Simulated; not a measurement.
## Geometry relaxation, with input and output: SnF4 (part 1 of 2)

The run: geometry relaxation of SnF4 (Cmmm, 5 atoms in the cell). Method and program: DFT PBE+D3(BJ), scalar-relativistic, plane waves, PAW, no spin polarisation.

The structure was made by a generator, so it may or may not be a known phase.

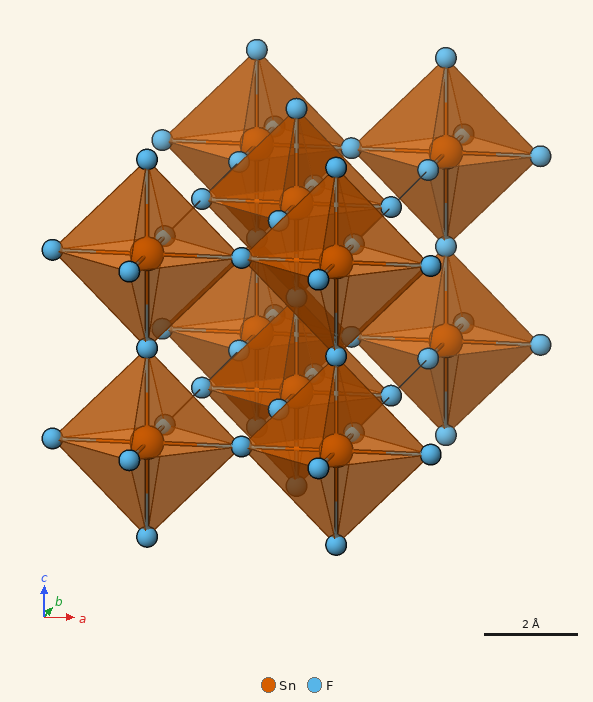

Fig. 1: The structure as given in the input (polyhedral view of the cell 2 times as large as that of the calculation, set on its symmetry axes, seen slightly off an axis; polyhedra are completed across the faces of the cell). An atom can appear more than once, as a periodic image.

Input file
```yaml
crystal:
  lattice:
    - [2.0794554503, -5.8383870094, 0.0]
    - [2.0794554503, 5.8383870094, 0.0]
    - [0.0, 0.0, 4.1524491475]
  atoms:
    - { symbol: Sn, position: [0.0, 0.0, 0.0] }
    - { symbol: F, position: [0.0, 0.0, 0.5] }
    - { symbol: F, position: [0.5, 0.5, 0.0] }
    - { symbol: F, position: [0.1618988143, 0.8381011857, 0.0] }
    - { symbol: F, position: [0.8381011857, 0.1618988143, 0.0] }
basis:
  ecutwfc: 420
kpoints:
  mp_grid: { grid: [6, 6, 6] }
hamiltonian:
  xc: pbe
  dispersion: d3bj
scf:
  occupations: { method: fixed }
output:
  forces: true
  stress: true
  eigenvalues: true
  write_density: true
  write_potential: true
  elf: true
  volumetric_format: npy
relax:
  adjacent_minimum: "off"
  f_tol: 0.001
  max_steps: 60
  cell: { stress_tol: 0.01 }
```

Launched with:
```bash
dft run input.yaml --threads 1 --pin off --max-ram 2560MiB --backend cpu --events-out ev --progress --plain --runs-dir out
```

Output
```
Engine: dft, aarch64-unknown-linux-gnu
Pseudopotentials: kind: paw
Pseudopotential: Sn, paw, valence charge 14, recommended cutoff 420 eV (normal), Sn.paw
Pseudopotential: F, paw, valence charge 7, recommended cutoff 420 eV (normal), F.paw
Functional definition: PBE
  parameter kappa = 0.804
  parameter beta = 0.06672455060314922
  exchange = pbe_x(kappa = kappa, mu = beta*pi^2/3)
  correlation = pbe_c(beta = beta)
Crystal: 5 atoms, lattice volume = 100.827 Å³
Basis set: ecut = 420 eV, 1969 PW (Γ), exchange–correlation on 90×90×60 points (8 copies of the dense FFT grid, shifted against one another)
Bands: 26, of which v1, the nominal top of the filled ones, is band 21 counted from 1 (20 counted from 0)
Symmetry: 8 space group operations
Space group: Cmmm (ITA 65), of the structure as read, at distance tolerance 4.7e-5 Å
k-points: 52 of 216
Non-local potential: Sn, projectors of the file, l = 0: 2, l = 1: 2, l = 2: 2, l = 3: 2
Non-local potential: F, projectors of the file, l = 0: 2, l = 1: 2, l = 2: 1
PAW form: soft (Blöchl's): semilocal exchange-correlation on the pseudo side does not see the compensation charge
PAW one-centre angular grid: Sn, 590 points (default); XC on 64 Gauss nodes
PAW one-centre angular grid: F, 110 points (default); XC on 64 Gauss nodes
Initial density: superposition of atomic densities (neutral atoms: chi_scale 0, normalization atom), corrected by the library's trained network
Initial wavefunctions: pseudopotential atomic-orbital guess
Functional: x = pbe(κ = 0.804, μ = 0.2195149727645171), c = pbe(β = 0.06672455060314922)
SCF iter   1: F=—  HF=-9258.601180 eV  |F-HF|=—  |Δ(HF+E_count)|=         —  Δρ=1.33e-3  dr2=1.10e-3  ethr=1.77e-3  ⟨swp⟩=4.8  Hψ=5723  notcnv=0  defer=150
preconditioner: auto → Resta (q_TF=auto, 2.358 Å⁻¹)  ε∞=2.5  [insulator: Δε(μ)=3.709 eV  Ē_g=19.316 eV  n_scr=26 (ndim 8)  ℏωp=24.0 eV  f_vac=0.388  ε∞_Penn≈2.5  vacuum switching on, ρ_ref=2.7e-2 e/Å³]
SCF iter   2: F=—  HF=-9258.605567 eV  |F-HF|=—  |Δ(HF+E_count)|=   4.39e-3  Δρ=7.46e-4  dr2=3.69e-4  ethr=2.61e-6  ⟨swp⟩=2.8  Hψ=3020  notcnv=0  defer=156
SCF iter   3: F=—  HF=-9258.605783 eV  |F-HF|=—  |Δ(HF+E_count)|=   2.17e-4  Δρ=5.25e-4  dr2=1.66e-4  ethr=8.79e-7  ⟨swp⟩=2.0  Hψ=2458  notcnv=0  defer=156
SCF iter   4: F=—  HF=-9258.605744 eV  |F-HF|=—  |Δ(HF+E_count)|=   3.91e-5  Δρ=8.41e-5  dr2=4.23e-6  ethr=3.95e-7  ⟨swp⟩=2.0  Hψ=2440  notcnv=0  defer=152
SCF iter   5: F=—  HF=-9258.605822 eV  |F-HF|=—  |Δ(HF+E_count)|=   7.77e-5  Δρ=3.92e-5  dr2=8.77e-7  ethr=1.01e-8  ⟨swp⟩=2.0  Hψ=2375  notcnv=0  defer=87
SCF iter   6: F=—  HF=-9258.605822 eV  |F-HF|=—  |Δ(HF+E_count)|=   1.42e-7  Δρ=2.04e-5  dr2=2.67e-7  ethr=2.09e-9  ⟨swp⟩=2.0  Hψ=2236  notcnv=0  defer=104
SCF iter   7: F=-9258.605822 eV  HF=-9258.605822 eV  |F-HF|=2.43e-8  |Δ(HF+E_count)|=   3.67e-8  Δρ=6.49e-6  dr2=3.18e-8  ethr=2.38e-10  ⟨swp⟩=15.4  Hψ=11197  notcnv=0
SCF 1 converged in 7 iterations: F = -9258.605822 eV  dr2 = 3.18e-8
  greatest PAW one-centre occupation: 0.996 electrons in one spin orbital (limit 2), on the Sn atom at site 0 (counted from 0), in its partial waves of l = 2
relax step   1: F+E_penalty+E_count = -9258.60582186 eV  Δ(F+E_penalty+E_count) = +0.000e0 eV  max|allowed force component| = 3.473e-4 eV/Å  Δτ_max = 0.0000 Å  P = +0.021 GPa  Ω = 100.827 Å³  (7 SCF iters, dr2 threshold 1.00e-7 eV, accepted)
Crystal: 5 atoms, lattice volume = 100.962 Å³
Initial density: handed on by an earlier stage of this run
Initial wavefunctions: those handed on with the density
iter 1 solved again at ethr=7.23e-8 eV; its pass at ethr=3.10e-3 eV (dr2=3.04e-5 eV) is discarded
SCF iter   1: F=—  HF=-9258.605343 eV  |F-HF|=—  |Δ(HF+E_count)|=         —  Δρ=4.67e-4  dr2=2.54e-5  ethr=7.23e-8  ⟨swp⟩=2.9  Hψ=6010  notcnv=0  defer=127
preconditioner: auto → Resta (q_TF=auto, 2.357 Å⁻¹)  ε∞=2.5  [insulator: Δε(μ)=3.714 eV  Ē_g=19.301 eV  n_scr=26 (ndim 8)  ℏωp=23.9 eV  f_vac=0.392  ε∞_Penn≈2.5]
SCF iter   2: F=—  HF=-9258.605416 eV  |F-HF|=—  |Δ(HF+E_count)|=   7.35e-5  Δρ=2.30e-4  dr2=6.30e-6  ethr=6.05e-8  ⟨swp⟩=2.4  Hψ=2041  notcnv=0  defer=52
SCF iter   3: F=—  HF=-9258.605413 eV  |F-HF|=—  |Δ(HF+E_count)|=   3.71e-6  Δρ=4.47e-5  dr2=1.09e-6  ethr=1.50e-8  ⟨swp⟩=2.8  Hψ=2432  notcnv=0  defer=52
SCF iter   4: F=—  HF=-9258.605413 eV  |F-HF|=—  |Δ(HF+E_count)|=   5.07e-7  Δρ=9.58e-6  dr2=4.99e-8  ethr=2.60e-9  ⟨swp⟩=2.1  Hψ=2008  notcnv=0  defer=52
SCF iter   5: F=—  HF=-9258.605413 eV  |F-HF|=—  |Δ(HF+E_count)|=   7.09e-9  Δρ=3.28e-6  dr2=8.20e-9  ethr=1.49e-11  ⟨swp⟩=12.0  Hψ=10015  notcnv=0
SCF iter   6: F=-9258.605413 eV  HF=-9258.605413 eV  |F-HF|=1.76e-9  |Δ(HF+E_count)|=   2.75e-9  Δρ=1.52e-6  dr2=1.47e-9  ethr=1.49e-11  ⟨swp⟩=7.8  Hψ=7682  notcnv=0
SCF 2 converged in 6 iterations: F = -9258.605413 eV  dr2 = 1.47e-9
relax step   2: F+E_penalty+E_count = -9258.60541310 eV  Δ(F+E_penalty+E_count) = +4.088e-4 eV  max|allowed force component| = 9.778e-4 eV/Å  Δτ_max = 0.0024 Å  P = +0.006 GPa  Ω = 100.962 Å³  energy of the carried Pulay correction = -4.395e-4 eV  (6 SCF iters, dr2 threshold 6.26e-9 eV, accepted)
Crystal: 5 atoms, lattice volume = 101.061 Å³
iter 1 solved again at ethr=4.47e-8 eV; its pass at ethr=3.10e-3 eV (dr2=1.88e-5 eV) is discarded
SCF iter   1: F=—  HF=-9258.605050 eV  |F-HF|=—  |Δ(HF+E_count)|=         —  Δρ=3.71e-4  dr2=1.56e-5  ethr=4.47e-8  ⟨swp⟩=3.0  Hψ=6018  notcnv=0  defer=97
preconditioner: auto → Resta (q_TF=auto, 2.357 Å⁻¹)  ε∞=2.5  [insulator: Δε(μ)=3.716 eV  Ē_g=19.300 eV  n_scr=26 (ndim 8)  ℏωp=23.9 eV  f_vac=0.393  ε∞_Penn≈2.5]
SCF iter   2: F=—  HF=-9258.605108 eV  |F-HF|=—  |Δ(HF+E_count)|=   5.79e-5  Δρ=1.83e-4  dr2=3.96e-6  ethr=3.71e-8  ⟨swp⟩=2.0  Hψ=2102  notcnv=0  defer=52
SCF iter   3: F=—  HF=-9258.605105 eV  |F-HF|=—  |Δ(HF+E_count)|=   2.36e-6  Δρ=3.35e-5  dr2=6.03e-7  ethr=9.42e-9  ⟨swp⟩=2.8  Hψ=2416  notcnv=0  defer=52
SCF iter   4: F=—  HF=-9258.605105 eV  |F-HF|=—  |Δ(HF+E_count)|=   1.27e-7  Δρ=7.75e-6  dr2=3.34e-8  ethr=1.43e-9  ⟨swp⟩=2.1  Hψ=1942  notcnv=0  defer=52
SCF iter   5: F=—  HF=-9258.605105 eV  |F-HF|=—  |Δ(HF+E_count)|=   4.70e-9  Δρ=2.63e-6  dr2=5.16e-9  ethr=7.94e-11  ⟨swp⟩=2.0  Hψ=1839  notcnv=0  defer=52
SCF iter   6: F=-9258.605105 eV  HF=-9258.605105 eV  |F-HF|=1.31e-9  |Δ(HF+E_count)|=   1.62e-9  Δρ=1.32e-6  dr2=1.16e-9  ethr=4.95e-12  ⟨swp⟩=11.3  Hψ=9380  notcnv=0
SCF 3 converged in 6 iterations: F = -9258.605105 eV  dr2 = 1.16e-9
relax step   3: F+E_penalty+E_count = -9258.60510524 eV  Δ(F+E_penalty+E_count) = +3.079e-4 eV  max|allowed force component| = 7.982e-4 eV/Å  Δτ_max = 0.0019 Å  P = -0.001 GPa  Ω = 101.061 Å³  energy of the carried Pulay correction = -7.556e-4 eV  (6 SCF iters, dr2 threshold 2.08e-9 eV, accepted)
Initial wavefunctions: pseudopotential atomic-orbital guess (no wavefunctions were taken with the density)
iter 1 solved again at ethr=9.90e-8 eV; its pass at ethr=3.10e-3 eV (dr2=4.16e-5 eV) is discarded
SCF iter   1: F=—  HF=-9258.605849 eV  |F-HF|=—  |Δ(HF+E_count)|=         —  Δρ=3.17e-5  dr2=1.40e-7  ethr=9.90e-8  ⟨swp⟩=3.2  Hψ=9384  notcnv=0  defer=155
preconditioner: auto → Resta (q_TF=auto, 2.357 Å⁻¹)  ε∞=2.5  [insulator: Δε(μ)=3.716 eV  Ē_g=19.302 eV  n_scr=26 (ndim 8)  ℏωp=23.9 eV  f_vac=0.393  ε∞_Penn≈2.5]
SCF iter   2: F=—  HF=-9258.605912 eV  |F-HF|=—  |Δ(HF+E_count)|=   6.35e-5  Δρ=1.65e-5  dr2=5.94e-8  ethr=3.33e-10  ⟨swp⟩=3.0  Hψ=2950  notcnv=0  defer=153
SCF iter   3: F=—  HF=-9258.605915 eV  |F-HF|=—  |Δ(HF+E_count)|=   3.16e-6  Δρ=7.98e-6  dr2=1.28e-8  ethr=1.41e-10  ⟨swp⟩=2.0  Hψ=2238  notcnv=0  defer=154
SCF iter   4: F=—  HF=-9258.605916 eV  |F-HF|=—  |Δ(HF+E_count)|=   8.04e-7  Δρ=2.76e-6  dr2=9.94e-10  ethr=3.04e-11  ⟨swp⟩=2.0  Hψ=1824  notcnv=0  defer=154
SCF iter   5: F=—  HF=-9258.605916 eV  |F-HF|=—  |Δ(HF+E_count)|=   1.40e-7  Δρ=4.59e-7  dr2=3.89e-11  ethr=2.37e-12  ⟨swp⟩=2.0  Hψ=1851  notcnv=0  defer=154
SCF iter   6: F=—  HF=-9258.605916 eV  |F-HF|=—  |Δ(HF+E_count)|=   3.87e-9  Δρ=9.45e-8  dr2=4.29e-12  ethr=1.00e-12  ⟨swp⟩=1.6  Hψ=1374  notcnv=0  defer=154
SCF iter   7: F=-9258.605916 eV  HF=-9258.605916 eV  |F-HF|=1.82e-12  |Δ(HF+E_count)|=  2.91e-11  Δρ=1.60e-8  dr2=2.75e-13  ethr=1.00e-12  ⟨swp⟩=11.7  Hψ=7867  notcnv=0
SCF 4 converged in 7 iterations: F = -9258.605916 eV  dr2 = 2.75e-13
relax step   4: F+E_penalty+E_count = -9258.60591635 eV  Δ(F+E_penalty+E_count) = -8.111e-4 eV  max|allowed force component| = 5.784e-4 eV/Å  Δτ_max = 0.0000 Å  P = +0.013 GPa  Ω = 101.061 Å³  stress off target by 3.00e-2 GPa  SCF on the basis re-selected at this cell (its energy is not comparable with the rows above)  (7 SCF iters)
basis re-selected at this cell: Δ(F+E_penalty+E_count) = -8.111e-4 eV, ΔP = +0.014 GPa vs the last step (what re-selecting the basis moved, of the pressure what is left beyond the Pulay correction that the steps carried, after the strain that the cell walked since its last selection, with what the two solves' SCF thresholds leave and, on support functions, any second-order correction that the steps lacked; it is no measure of the basis error at this ecutwfc). This SCF's stress stands 3.00e-2 GPa from its target on what of the cell is left free (relax.cell.stress_tol is 1.00e-2 GPa) and its largest allowed force component is 5.78e-4 eV/Å (relax.f_tol is 1.00e-3 eV/Å): not within both, so this SCF does not close the relaxation
Crystal: 5 atoms, lattice volume = 101.182 Å³
Basis set: ecut = 420 eV, 1977 PW (Γ), exchange–correlation on 90×90×60 points (8 copies of the dense FFT grid, shifted against one another)
iter 1 solved again at ethr=5.97e-8 eV; its pass at ethr=3.10e-3 eV (dr2=2.51e-5 eV) is discarded
SCF iter   1: F=—  HF=-9258.605498 eV  |F-HF|=—  |Δ(HF+E_count)|=         —  Δρ=4.23e-4  dr2=2.07e-5  ethr=5.97e-8  ⟨swp⟩=3.0  Hψ=6020  notcnv=0  defer=107
preconditioner: auto → Resta (q_TF=auto, 2.356 Å⁻¹)  ε∞=2.5  [insulator: Δε(μ)=3.718 eV  Ē_g=19.299 eV  n_scr=26 (ndim 8)  ℏωp=23.9 eV  f_vac=0.393  ε∞_Penn≈2.5]
SCF iter   2: F=—  HF=-9258.605542 eV  |F-HF|=—  |Δ(HF+E_count)|=   4.36e-5  Δρ=2.09e-4  dr2=5.23e-6  ethr=4.94e-8  ⟨swp⟩=2.4  Hψ=2178  notcnv=0  defer=52
SCF iter   3: F=—  HF=-9258.605540 eV  |F-HF|=—  |Δ(HF+E_count)|=   1.39e-6  Δρ=3.74e-5  dr2=7.54e-7  ethr=1.24e-8  ⟨swp⟩=3.0  Hψ=2540  notcnv=0  defer=52
SCF iter   4: F=—  HF=-9258.605539 eV  |F-HF|=—  |Δ(HF+E_count)|=   1.06e-6  Δρ=8.77e-6  dr2=4.37e-8  ethr=1.80e-9  ⟨swp⟩=2.0  Hψ=1957  notcnv=0  defer=52
SCF iter   5: F=—  HF=-9258.605539 eV  |F-HF|=—  |Δ(HF+E_count)|=   6.79e-9  Δρ=3.01e-6  dr2=6.81e-9  ethr=1.04e-10  ⟨swp⟩=2.0  Hψ=1913  notcnv=0  defer=52
SCF iter   6: F=-9258.605539 eV  HF=-9258.605539 eV  |F-HF|=1.64e-9  |Δ(HF+E_count)|=   2.33e-9  Δρ=1.46e-6  dr2=1.38e-9  ethr=5.35e-12  ⟨swp⟩=11.6  Hψ=9370  notcnv=0
SCF 5 converged in 6 iterations: F = -9258.605539 eV  dr2 = 1.38e-9
relax step   5: F+E_penalty+E_count = -9258.60553922 eV  Δ(F+E_penalty+E_count) = +3.771e-4 eV  max|allowed force component| = 1.108e-4 eV/Å  Δτ_max = 0.0022 Å  P = +0.004 GPa  Ω = 101.182 Å³  energy of the carried Pulay correction = -3.890e-4 eV  (6 SCF iters, dr2 threshold 2.25e-9 eV, accepted)
iter 1 solved again at ethr=9.91e-8 eV; its pass at ethr=3.10e-3 eV (dr2=4.16e-5 eV) is discarded
SCF iter   1: F=—  HF=-9258.605866 eV  |F-HF|=—  |Δ(HF+E_count)|=         —  Δρ=1.82e-5  dr2=6.96e-8  ethr=9.91e-8  ⟨swp⟩=3.2  Hψ=9375  notcnv=0  defer=155
preconditioner: auto → Resta (q_TF=auto, 2.356 Å⁻¹)  ε∞=2.5  [insulator: Δε(μ)=3.718 eV  Ē_g=19.301 eV  n_scr=26 (ndim 8)  ℏωp=23.9 eV  f_vac=0.393  ε∞_Penn≈2.5]
SCF iter   2: F=—  HF=-9258.605903 eV  |F-HF|=—  |Δ(HF+E_count)|=   3.72e-5  Δρ=1.12e-5  dr2=4.63e-8  ethr=1.66e-10  ⟨swp⟩=3.0  Hψ=3333  notcnv=0  defer=149
SCF iter   3: F=—  HF=-9258.605904 eV  |F-HF|=—  |Δ(HF+E_count)|=   4.02e-7  Δρ=6.01e-6  dr2=5.92e-9  ethr=1.10e-10  ⟨swp⟩=2.0  Hψ=1664  notcnv=0  defer=149
SCF iter   4: F=—  HF=-9258.605904 eV  |F-HF|=—  |Δ(HF+E_count)|=   4.21e-7  Δρ=2.35e-6  dr2=1.36e-9  ethr=1.41e-11  ⟨swp⟩=2.1  Hψ=1785  notcnv=0  defer=149
SCF iter   5: F=—  HF=-9258.605904 eV  |F-HF|=—  |Δ(HF+E_count)|=   6.04e-8  Δρ=4.72e-7  dr2=1.06e-10  ethr=3.24e-12  ⟨swp⟩=2.0  Hψ=1841  notcnv=0  defer=149
SCF iter   6: F=—  HF=-9258.605904 eV  |F-HF|=—  |Δ(HF+E_count)|=  1.56e-10  Δρ=7.03e-8  dr2=5.71e-12  ethr=1.00e-12  ⟨swp⟩=1.9  Hψ=1477  notcnv=0  defer=149
SCF iter   7: F=-9258.605904 eV  HF=-9258.605904 eV  |F-HF|=3.64e-12  |Δ(HF+E_count)|=  2.73e-11  Δρ=1.66e-8  dr2=1.84e-13  ethr=1.00e-12  ⟨swp⟩=11.7  Hψ=7948  notcnv=0
SCF 6 converged in 7 iterations: F = -9258.605904 eV  dr2 = 1.84e-13
relax step   6: F+E_penalty+E_count = -9258.60590404 eV  Δ(F+E_penalty+E_count) = -3.648e-4 eV  max|allowed force component| = 1.666e-4 eV/Å  Δτ_max = 0.0000 Å  P = +0.007 GPa  Ω = 101.182 Å³  stress off target by 1.30e-2 GPa  SCF on the basis re-selected at this cell (its energy is not comparable with the rows above)  (7 SCF iters)
basis re-selected at this cell: Δ(F+E_penalty+E_count) = -3.648e-4 eV, ΔP = +0.004 GPa vs the last step (what re-selecting the basis moved, of the pressure what is left beyond the Pulay correction that the steps carried, after the strain that the cell walked since its last selection, with what the two solves' SCF thresholds leave and, on support functions, any second-order correction that the steps lacked; it is no measure of the basis error at this ecutwfc). This SCF's stress stands 1.30e-2 GPa from its target on what of the cell is left free (relax.cell.stress_tol is 1.00e-2 GPa) and its largest allowed force component is 1.67e-4 eV/Å (relax.f_tol is 1.00e-3 eV/Å): not within both, so this SCF does not close the relaxation
Crystal: 5 atoms, lattice volume = 101.261 Å³
iter 1 solved again at ethr=2.41e-8 eV; its pass at ethr=3.10e-3 eV (dr2=1.01e-5 eV) is discarded
SCF iter   1: F=—  HF=-9258.605623 eV  |F-HF|=—  |Δ(HF+E_count)|=         —  Δρ=2.68e-4  dr2=8.39e-6  ethr=2.41e-8  ⟨swp⟩=2.9  Hψ=5974  notcnv=0  defer=53
preconditioner: auto → Resta (q_TF=auto, 2.356 Å⁻¹)  ε∞=2.5  [insulator: Δε(μ)=3.719 eV  Ē_g=19.299 eV  n_scr=26 (ndim 8)  ℏωp=23.9 eV  f_vac=0.393  ε∞_Penn≈2.5]
SCF iter   2: F=—  HF=-9258.605651 eV  |F-HF|=—  |Δ(HF+E_count)|=   2.77e-5  Δρ=1.32e-4  dr2=2.13e-6  ethr=2.00e-8  ⟨swp⟩=2.0  Hψ=2164  notcnv=0  defer=52
SCF iter   3: F=—  HF=-9258.605651 eV  |F-HF|=—  |Δ(HF+E_count)|=   6.11e-7  Δρ=2.75e-5  dr2=4.31e-7  ethr=5.06e-9  ⟨swp⟩=2.0  Hψ=2157  notcnv=0  defer=52
SCF iter   4: F=—  HF=-9258.605651 eV  |F-HF|=—  |Δ(HF+E_count)|=   9.09e-8  Δρ=6.05e-6  dr2=1.77e-8  ethr=1.03e-9  ⟨swp⟩=2.1  Hψ=1889  notcnv=0  defer=52
SCF iter   5: F=—  HF=-9258.605651 eV  |F-HF|=—  |Δ(HF+E_count)|=   2.36e-9  Δρ=1.89e-6  dr2=2.47e-9  ethr=4.22e-11  ⟨swp⟩=2.0  Hψ=2073  notcnv=0  defer=52
SCF iter   6: F=—  HF=-9258.605651 eV  |F-HF|=—  |Δ(HF+E_count)|=  8.33e-10  Δρ=1.06e-6  dr2=6.69e-10  ethr=1.00e-12  ⟨swp⟩=10.9  Hψ=9130  notcnv=0
SCF iter   7: F=-9258.605651 eV  HF=-9258.605651 eV  |F-HF|=8.19e-11  |Δ(HF+E_count)|=  3.29e-10  Δρ=1.68e-7  dr2=3.02e-11  ethr=1.00e-12  ⟨swp⟩=6.9  Hψ=6911  notcnv=0
SCF 7 converged in 7 iterations: F = -9258.605651 eV  dr2 = 3.02e-11
relax step   7: F+E_penalty+E_count = -9258.60565136 eV  Δ(F+E_penalty+E_count) = +2.527e-4 eV  max|allowed force component| = 1.642e-4 eV/Å  Δτ_max = 0.0014 Å  P = +0.001 GPa  Ω = 101.261 Å³  energy of the carried Pulay correction = -2.564e-4 eV  (7 SCF iters, dr2 threshold 4.20e-10 eV, accepted)
iter 1 solved again at ethr=9.47e-8 eV; its pass at ethr=3.10e-3 eV (dr2=3.98e-5 eV) is discarded
SCF iter   1: F=—  HF=-9258.605886 eV  |F-HF|=—  |Δ(HF+E_count)|=         —  Δρ=1.50e-5  dr2=6.38e-8  ethr=9.47e-8  ⟨swp⟩=3.2  Hψ=9381  notcnv=0  defer=155
preconditioner: auto → Resta (q_TF=auto, 2.356 Å⁻¹)  ε∞=2.5  [insulator: Δε(μ)=3.719 eV  Ē_g=19.300 eV  n_scr=26 (ndim 8)  ℏωp=23.9 eV  f_vac=0.393  ε∞_Penn≈2.5]
SCF iter   2: F=—  HF=-9258.605915 eV  |F-HF|=—  |Δ(HF+E_count)|=   2.88e-5  Δρ=1.02e-5  dr2=4.80e-8  ethr=1.52e-10  ⟨swp⟩=3.0  Hψ=3356  notcnv=0  defer=149
SCF iter   3: F=—  HF=-9258.605915 eV  |F-HF|=—  |Δ(HF+E_count)|=   5.36e-9  Δρ=5.33e-6  dr2=7.13e-9  ethr=1.14e-10  ⟨swp⟩=2.0  Hψ=1532  notcnv=0  defer=149
SCF iter   4: F=—  HF=-9258.605915 eV  |F-HF|=—  |Δ(HF+E_count)|=   3.48e-9  Δρ=2.32e-6  dr2=1.51e-9  ethr=1.70e-11  ⟨swp⟩=1.9  Hψ=1861  notcnv=0  defer=149
SCF iter   5: F=—  HF=-9258.605915 eV  |F-HF|=—  |Δ(HF+E_count)|=  8.59e-10  Δρ=7.85e-7  dr2=2.83e-10  ethr=3.60e-12  ⟨swp⟩=2.3  Hψ=2010  notcnv=0  defer=149
SCF iter   6: F=—  HF=-9258.605915 eV  |F-HF|=—  |Δ(HF+E_count)|=  3.64e-11  Δρ=1.66e-7  dr2=1.27e-11  ethr=1.00e-12  ⟨swp⟩=2.2  Hψ=1895  notcnv=0  defer=149
SCF iter   7: F=-9258.605915 eV  HF=-9258.605915 eV  |F-HF|=1.82e-12  |Δ(HF+E_count)|=  1.82e-12  Δρ=5.16e-8  dr2=8.37e-13  ethr=1.00e-12  ⟨swp⟩=10.8  Hψ=8169  notcnv=0
SCF 8 converged in 7 iterations: F = -9258.605915 eV  dr2 = 8.37e-13
relax step   8: F+E_penalty+E_count = -9258.60591458 eV  Δ(F+E_penalty+E_count) = -2.632e-4 eV  max|allowed force component| = 1.206e-4 eV/Å  Δτ_max = 0.0000 Å  P = +0.003 GPa  Ω = 101.261 Å³  stress off target by 6.65e-3 GPa  SCF on the basis re-selected at this cell (its energy is not comparable with the rows above)  (7 SCF iters)
```

Time and hardware: the PBE+D3(BJ) cell relaxation behind this (5 atoms in its input) took 2.4 min on one thread of Arm Neoverse N1, with a peak memory of 0.43 GiB. The host was shared with other jobs. The program was a development build.
